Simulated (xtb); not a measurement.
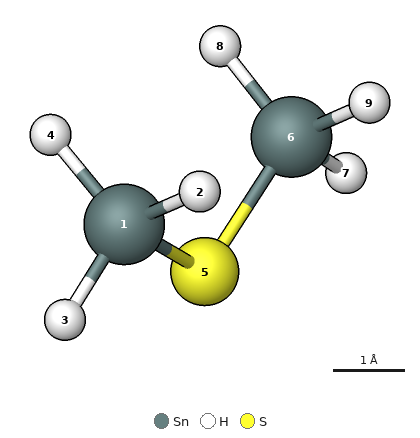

Figure 1. The input geometry (ball-and-stick view, seen at a tilt; atoms are numbered from 1 in the order of the input). Sticks mark near contacts.

## Sn$_{2}$H$_{6}$S: frequency calculation

The run: frequency calculation of Sn$_{2}$H$_{6}$S ((H3Sn)2S). Method and program: GFN2-xTB (xtb 6.7.1).

The geometry was optimised with GFN2-xTB.

## The input (start.xyz)
```
9

Sn    -1.216100    -1.358884     0.554918
H     -1.313987    -0.659950     2.073549
H     -1.394810    -3.008250     0.655028
H     -2.409170    -0.692687    -0.412644
S      0.950762    -1.063579    -0.403500
Sn     1.272030     1.296210    -0.578694
H      2.786259     1.451343    -1.246053
H      0.115742     1.999676    -1.564509
H      1.209275     2.036132     0.921906
```

## File .CHRG
```
0
```

## File .UHF
```
0
```

Run on 1 thread of Intel Xeon (Granite Rapids), 64 GiB of memory available, shared host.

Command:
```bash
xtb start.xyz --hess --gfn2 -P 1 | tee xtb.out
```

## Log
```
* xtb version 6.7.1
   ID    Z sym.   atoms
    1   50 Sn     1, 6
    2    1 H      2-4, 7-9
    3   16 S      5

           -------------------------------------------------
          |                Calculation Setup                |
           -------------------------------------------------

          program call               : xtb start.xyz --hess --gfn2 -P 1
          coordinate file            : start.xyz
          omp threads                :                     1

           -------------------------------------------------
          |                 G F N 2 - x T B                 |
           -------------------------------------------------

      * Hamiltonian:
        H0-scaling (s, p, d)           1.850000    2.230000    2.230000
        zeta-weighting                 0.500000
      * Dispersion:
        s8                             2.700000
        a1                             0.520000
        a2                             5.000000
        s9                             5.000000
      * Repulsion:
        kExp                           1.500000    1.000000
        rExp                           1.000000
      * Coulomb:
        alpha                          2.000000
        third order                    shell-resolved
        anisotropic                    true
        a3                             3.000000
        a5                             4.000000
        cn-shift                       1.200000
        cn-exp                         4.000000
        max-rad                        5.000000

          ...................................................
          :                      SETUP                      :
          :.................................................:
          :  # basis functions                  36          :
          :  # atomic orbitals                  33          :
          :  # shells                           15          :
          :  # electrons                        20          :
          :  max. iterations                   250          :
          :  Hamiltonian                  GFN2-xTB          :
          :  restarted?                      false          :
          :  GBSA solvation                  false          :
          :  PC potential                    false          :
          :  electronic temp.          300.0000000     K    :
          :  accuracy                    1.0000000          :
          :  -> integral cutoff          0.2500000E+02      :
          :  -> integral neglect         0.1000000E-07      :
          :  -> SCF convergence          0.1000000E-05 Eh   :
          :  -> wf. convergence          0.1000000E-03 e    :
          :  Broyden damping             0.4000000          :
          :  net charge                          0          :
          :  unpaired electrons                  0          :
          ...................................................

 iter      E             dE          RMSdq      gap      omega  full diag
   1    -10.5152372 -0.105152E+02  0.114E+01    4.29       0.0  T
   2    -10.5246474 -0.941024E-02  0.105E+01    4.32       1.0  T
   3    -10.5312565 -0.660911E-02  0.455E+00    4.09       1.0  T
   4    -10.5344245 -0.316793E-02  0.996E-01    4.00       1.0  T
   5    -10.5348926 -0.468164E-03  0.173E-01    4.01       1.0  T
   6    -10.5349313 -0.386652E-04  0.316E-02    4.03       1.1  T
   7    -10.5349317 -0.386750E-06  0.247E-02    4.03       1.4  T
   8    -10.5349320 -0.376730E-06  0.126E-02    4.02       2.7  T
   9    -10.5349321 -0.647880E-08  0.115E-02    4.03       2.9  T
  10    -10.5349321 -0.326730E-07  0.107E-03    4.02      31.3  T
  11    -10.5349321 -0.299380E-09  0.390E-04    4.03      85.5  T
  12    -10.5349321 -0.369109E-10  0.219E-04    4.03     152.2  T

   *** convergence criteria satisfied after 12 iterations ***

         #    Occupation            Energy/Eh            Energy/eV
      -------------------------------------------------------------
         1        2.0000           -0.7896963             -21.4887
       ...           ...                  ...                  ...
         4        2.0000           -0.4671426             -12.7116
         5        2.0000           -0.4666610             -12.6985
         6        2.0000           -0.4661868             -12.6856
         7        2.0000           -0.4613862             -12.5550
         8        2.0000           -0.4413919             -12.0109
         9        2.0000           -0.4240560             -11.5392
        10        2.0000           -0.3837319             -10.4419 (HOMO)
        11                         -0.2358136              -6.4168 (LUMO)
        12                         -0.2266506              -6.1675
        13                         -0.1939013              -5.2763
        14                         -0.1675847              -4.5602
        15                         -0.1576833              -4.2908
       ...                                ...                  ...
        33                          0.7338131              19.9681
      -------------------------------------------------------------
                  HL-Gap            0.1479184 Eh            4.0251 eV
             Fermi-level           -0.3097728 Eh           -8.4293 eV

 SCC (total)                   0 d,  0 h,  0 min,  0.004 sec
 SCC setup                      ...        0 min,  0.000 sec (  1.410%)
 Dispersion                     ...        0 min,  0.000 sec (  0.519%)
 classical contributions        ...        0 min,  0.000 sec (  0.250%)
 integral evaluation            ...        0 min,  0.001 sec ( 16.993%)
 iterations                     ...        0 min,  0.002 sec ( 51.121%)
 molecular gradient             ...        0 min,  0.001 sec ( 27.677%)
 printout                       ...        0 min,  0.000 sec (  1.877%)

         :::::::::::::::::::::::::::::::::::::::::::::::::::::
         ::                     SUMMARY                     ::
         :::::::::::::::::::::::::::::::::::::::::::::::::::::
         :: total energy             -10.505403998052 Eh    ::
         :: gradient norm              0.000109304722 Eh/a0 ::
         :: HOMO-LUMO gap              4.025063337179 eV    ::
         ::.................................................::
         :: SCC energy               -10.534927032099 Eh    ::
         :: -> isotropic ES            0.010577933239 Eh    ::
         :: -> anisotropic ES         -0.001441484812 Eh    ::
         :: -> anisotropic XC          0.002589051574 Eh    ::
         :: -> dispersion             -0.006199017277 Eh    ::
         :: repulsion energy           0.029523034047 Eh    ::
         :: add. restraining           0.000000000000 Eh    ::
         :: total charge               0.000000000000 e     ::
         :::::::::::::::::::::::::::::::::::::::::::::::::::::

           -------------------------------------------------
          |                Numerical Hessian                |
           -------------------------------------------------
step length          :   0.00500
SCC accuracy         :   0.30000
Hessian scale factor :   1.00000
frozen atoms in %    :   0.00000    0
RMS gradient         :   0.00011
estimated CPU  time      0.00 min

writing file <hessian>.

 projected vibrational frequencies (cm⁻¹)
eigval :       -0.00    -0.00    -0.00     0.00     0.00     0.00
eigval :       52.86    63.59    73.72   293.32   338.50   387.65
eigval :      402.70   407.08   452.38   616.58   647.98   671.77
eigval :      678.97   683.37   695.87  1521.44  1523.68  1721.25
eigval :     1740.83  1784.33  1797.32
           -------------------------------------------------
          |                Property Printout                |
           -------------------------------------------------

    * Orbital Energies and Occupations

         #    Occupation            Energy/Eh            Energy/eV
      -------------------------------------------------------------
         1        2.0000           -0.7896976             -21.4888
         2        2.0000           -0.7863053             -21.3965
         3        2.0000           -0.6949177             -18.9097
         4        2.0000           -0.4671426             -12.7116
         5        2.0000           -0.4666610             -12.6985
         6        2.0000           -0.4661869             -12.6856
         7        2.0000           -0.4613863             -12.5550
         8        2.0000           -0.4413917             -12.0109
         9        2.0000           -0.4240557             -11.5391
        10        2.0000           -0.3837315             -10.4419 (HOMO)
        11                         -0.2358136              -6.4168 (LUMO)
        12                         -0.2266505              -6.1675
        13                         -0.1939021              -5.2763
        14                         -0.1675854              -4.5602
        15                         -0.1576841              -4.2908
        16                         -0.1545567              -4.2057
        17                         -0.1442462              -3.9251
        18                         -0.1076070              -2.9281
        19                         -0.0792363              -2.1561
        20                         -0.0782843              -2.1302
        21                         -0.0251999              -0.6857
       ...                                ...                  ...
        33                          0.7338125              19.9681
      -------------------------------------------------------------
                  HL-Gap            0.1479179 Eh            4.0251 eV
             Fermi-level           -0.3097725 Eh           -8.4293 eV

     #   Z          covCN         q      C6AA      α(0)
     1  50 Sn       3.756     0.117   329.014    33.079
     2   1 H        0.932     0.014     2.829     2.630
     3   1 H        0.934     0.016     2.787     2.610
     4   1 H        0.932     0.014     2.829     2.630
     5  16 S        1.764    -0.322   155.054    20.959
     6  50 Sn       3.756     0.117   329.018    33.079
     7   1 H        0.934     0.016     2.787     2.610
     8   1 H        0.932     0.014     2.828     2.629
     9   1 H        0.932     0.014     2.828     2.630

 Mol. C6AA /au·bohr⁶  :       3446.805751
 Mol. C8AA /au·bohr⁸  :     278888.457709
 Mol. α(0) /au        :        102.857760

Wiberg/Mayer (AO) data.
largest (>0.10) Wiberg bond orders for each atom

 ---------------------------------------------------------------------------
     #   Z sym  total        # sym  WBO       # sym  WBO       # sym  WBO
 ---------------------------------------------------------------------------
     1  50 Sn   2.929 --     5 S    0.795     4 H    0.727     2 H    0.727
                             3 H    0.723
     2   1 H    1.000 --     1 Sn   0.727
     3   1 H    0.994 --     1 Sn   0.723
     4   1 H    1.000 --     1 Sn   0.727
     5  16 S    2.109 --     1 Sn   0.795     6 Sn   0.794
     6  50 Sn   2.929 --     5 S    0.794     9 H    0.727     8 H    0.727
                             7 H    0.723
     7   1 H    0.994 --     6 Sn   0.723
     8   1 H    1.000 --     6 Sn   0.727
     9   1 H    1.000 --     6 Sn   0.727
 ---------------------------------------------------------------------------

Topologies differ in total number of bonds
Writing topology from bond orders to xtbtopo.mol

molecular dipole:
                 x           y           z       tot (Debye)
 q only:       -0.586       0.656       0.248
   full:       -0.519       0.580       0.220       2.057
molecular quadrupole (traceless):
                xx          xy          yy          xz          yz          zz
 q only:        0.341       4.927       0.350      -0.667      -2.189      -0.690
  q+dip:       -0.815       1.071      -1.651       1.772      -0.401       2.466
   full:        0.169       4.661       0.038      -0.305      -2.060      -0.208

           -------------------------------------------------
          |               Frequency Printout                |
Refinement of some symmetry elements was terminated before convergence was reached.
Some symmetry elements may remain unidentified.
Molecule has the following symmetry elements: (C2) 2*(sigma)
It seems to be the C2v point group
           -------------------------------------------------
 projected vibrational frequencies (cm⁻¹)
eigval :       -0.00    -0.00    -0.00     0.00     0.00     0.00
eigval :       52.86    63.59    73.72   293.32   338.50   387.65
eigval :      402.70   407.08   452.38   616.58   647.98   671.77
eigval :      678.97   683.37   695.87  1521.44  1523.68  1721.25
eigval :     1740.83  1784.33  1797.32
 reduced masses (amu)
   1: 54.22   2:107.03   3:101.89   4:112.62   5: 96.93   6:100.63   7:  6.14   8:100.75
   9:  1.54  10: 49.77  11: 42.97  12:  4.06  13:  5.19  14:  8.38  15:  8.73  16:  2.87
  17:  3.72  18:  1.78  19:  1.83  20:  1.88  21:  1.88  22:  1.37  23:  1.32  24:  2.26
  25:  2.31  26:  2.26  27:  2.26
 IR intensities (km·mol⁻¹)
   1:  1.25   2:  0.49   3:  0.08   4:  0.07   5:  0.14   6:  0.62   7:  0.12   8:  0.00
   9:  0.00  10:  0.72  11: 35.64  12:  0.01  13:113.18  14: 60.39  15: 65.41  16:******
  17:170.93  18:  0.01  19:248.10  20: 39.17  21:326.13  22:138.04  23:199.53  24:  0.36
  25:******  26:380.65  27:694.83
 Raman intensities (Ä⁴*amu⁻¹)
   1:  0.00   2:  0.00   3:  0.00   4:  0.00   5:  0.00   6:  0.00   7:  0.00   8:  0.00
   9:  0.00  10:  0.00  11:  0.00  12:  0.00  13:  0.00  14:  0.00  15:  0.00  16:  0.00
  17:  0.00  18:  0.00  19:  0.00  20:  0.00  21:  0.00  22:  0.00  23:  0.00  24:  0.00
  25:  0.00  26:  0.00  27:  0.00
 output can be read by thermo (or use thermo option).
 writing <g98.out> molden fake output.
 recommended (thermochemical) frequency scaling factor: 1.0
           -------------------------------------------------
          |             Thermodynamic Functions             |
           -------------------------------------------------

c2v symmetry found (for desy threshold:  0.10E+00) used in thermo

          ...................................................
          :                      SETUP                      :
          :.................................................:
          :  # frequencies                          21      :
          :  # imaginary freq.                       0      :
          :  linear?                             false      :
          :  only rotor calc.                    false      :
          :  symmetry                              c2v      :
          :  rotational number                       2      :
          :  scaling factor                  1.0000000      :
          :  rotor cutoff                   50.0000000 cm⁻¹ :
          :  imag. cutoff                  -20.0000000 cm⁻¹ :
          :.................................................:

    mode    ω/cm⁻¹     T·S(HO)/kcal·mol⁻¹    T·S(FR)/kcal·mol⁻¹   T·S(vib)
   ------------------------------------------------------------------------
       1     52.86    -1.40349 ( 55.54%)    -1.03991 ( 44.46%)    -1.24186
       2     63.59    -1.29476 ( 72.34%)    -0.98522 ( 27.66%)    -1.20915
       3     73.72    -1.20791 ( 82.54%)    -0.94141 ( 17.46%)    -1.16138
       4    293.32    -0.43372 ( 99.92%)    -0.53240 (  0.08%)    -0.43381
   ------------------------------------------------------------------------

   temp. (K)  partition function   enthalpy   heat capacity  entropy
                                   cal/mol     cal/K/mol   cal/K/mol   J/K/mol
 298.15  VIB   214.                 3262.471     19.730     20.623
         ROT  0.304E+06              888.752      2.981     28.071
         INT  0.651E+08             4151.223     22.711     48.694
         TR   0.443E+28             1481.254      4.968     42.720
         TOT                        5632.4769    27.6795    91.4138   382.4752

       T/K    H(0)-H(T)+PV         H(T)/Eh          T*S/Eh         G(T)/Eh
   ------------------------------------------------------------------------
    298.15    0.897592E-02    0.466915E-01    0.434336E-01    0.325786E-02
   ------------------------------------------------------------------------

         :::::::::::::::::::::::::::::::::::::::::::::::::::::
         ::                  THERMODYNAMIC                  ::
         :::::::::::::::::::::::::::::::::::::::::::::::::::::
         :: total free energy         -10.502146138707 Eh   ::
         ::.................................................::
         :: total energy              -10.505403998085 Eh   ::
         :: zero point energy           0.037715569338 Eh   ::
         :: G(RRHO) w/o ZPVE           -0.034457709960 Eh   ::
         :: G(RRHO) contrib.            0.003257859378 Eh   ::
         :::::::::::::::::::::::::::::::::::::::::::::::::::::

           -------------------------------------------------
          | TOTAL ENERGY              -10.505403998085 Eh   |
          | TOTAL ENTHALPY            -10.458712505449 Eh   |
          | TOTAL FREE ENERGY         -10.502146138707 Eh   |
          | GRADIENT NORM               0.000109310685 Eh/α |
          | HOMO-LUMO GAP               4.025052148456 eV   |
           -------------------------------------------------

------------------------------------------------------------------------
------------------------------------------------------------------------
 total:
 *  cpu-time:     0 d,  0 h,  0 min,  0.196 sec
 * ratio c/w:     1.000 speedup
 SCF:
 *  cpu-time:     0 d,  0 h,  0 min,  0.004 sec
 * ratio c/w:     1.000 speedup
 analytical hessian:
 *  cpu-time:     0 d,  0 h,  0 min,  0.185 sec
 * ratio c/w:     1.000 speedup
```

## Standard error
```
normal termination of xtb
```

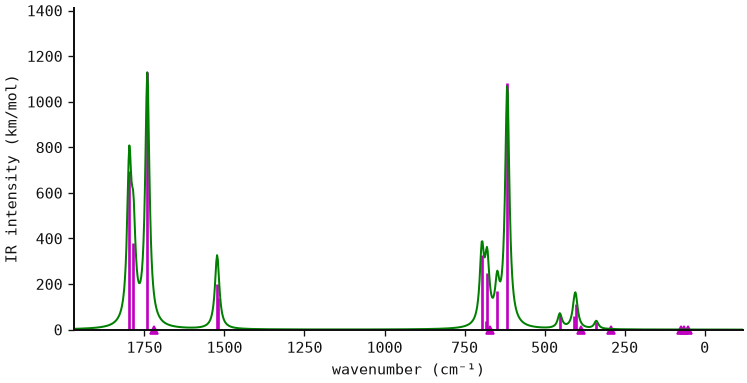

Figure 2. Harmonic infrared spectrum, unscaled: sticks (degenerate modes added up, dark ones marked on the axis) with a Lorentzian envelope of 16 cm⁻¹ full width, scaled to the tallest stick. 21 modes from 53 to 1797 cm⁻¹, none imaginary. The strongest line is at 1741 cm⁻¹ (1129 km/mol).

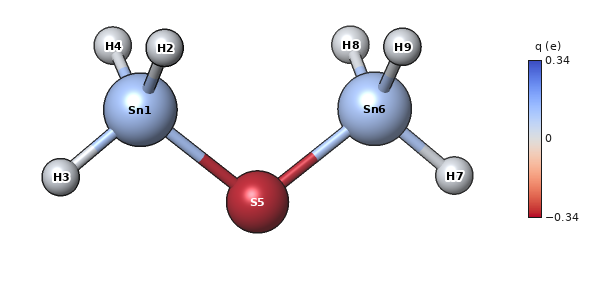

Figure 3. Mulliken charges, as the colour of each atom (ball-and-stick view, seen at a tilt; atoms are numbered from 1 in the order of the input). By element: Sn +0.12, H +0.01 to +0.02 and S −0.32 e.

## Results in brief

| quantity | value |
| --- | --- |
| outcome | converged |
| electrons treated | 20 |
| total energy | −10.505404 hartree |
| dispersion energy | −0.006199 hartree |
| basis functions | 36 |
| HOMO | −10.44 eV |
| LUMO | −6.42 eV |
| zero-point energy | 0.037716 hartree |
| dipole moment | 2.06 D |
| wavenumbers, lowest and highest | 53 and 1797 cm⁻¹ |
| peak memory | 0.076 GiB |
